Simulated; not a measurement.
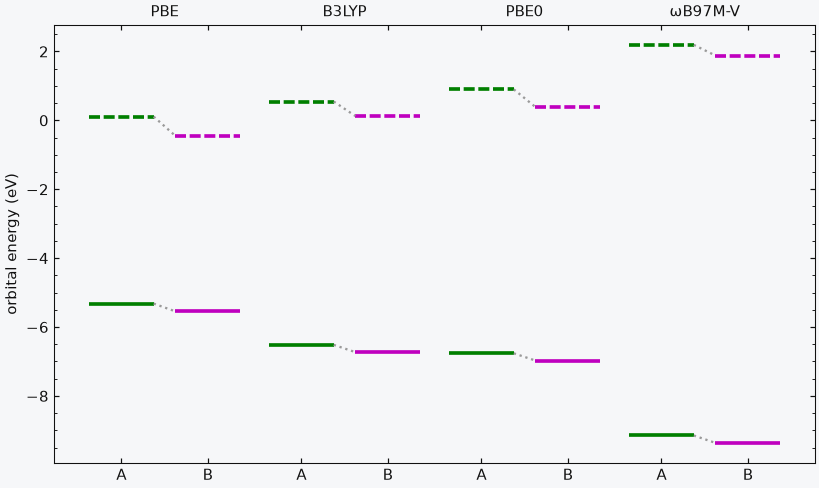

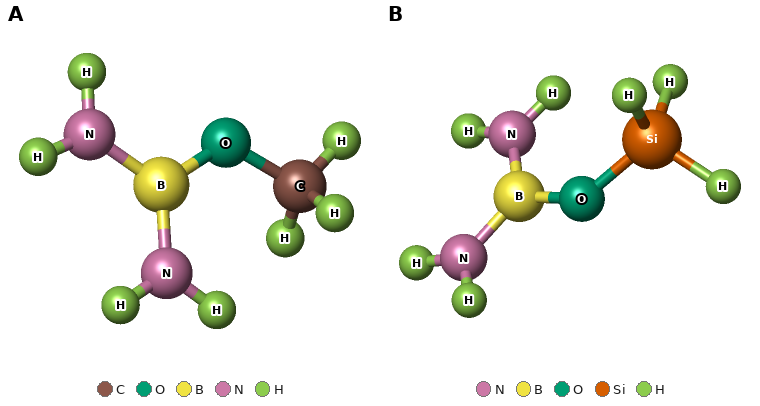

One change: A, CH₇BN₂O (SMILES COB(N)N), becomes B, BSiN₂H₇O (SMILES NB(N)O[SiH3]). CH₃ on O is replaced by SiH₃. HOMO (solid) and LUMO (dashed) computed in def2-TZVPP at PBE0-D4/def2-TZVP geometries, both minima by their frequencies, gas phase. Empty levels above zero depend strongly on the basis.

### What does the change do to HOMO and LUMO?

PBE: the HOMO falls by 0.22 eV, the LUMO falls by 0.56 eV, and the separation goes from 5.43 to 5.10 eV. B3LYP: the HOMO falls by 0.21 eV, the LUMO falls by 0.42 eV, and the separation goes from 7.06 to 6.85 eV. PBE0: the HOMO falls by 0.21 eV, the LUMO falls by 0.51 eV, and the separation goes from 7.66 to 7.36 eV. ωB97M-V: the HOMO falls by 0.21 eV, the LUMO falls by 0.31 eV, and the separation goes from 11.34 to 11.25 eV.

### Do the functionals agree on the effect?

They agree on the direction for both levels; the HOMO shift lies between −0.22 and −0.21 eV and the LUMO shift between −0.56 and −0.31 eV, while the separations themselves differ by up to 6.1 eV between functionals.

Caveats: one conformer of each flexible molecule.
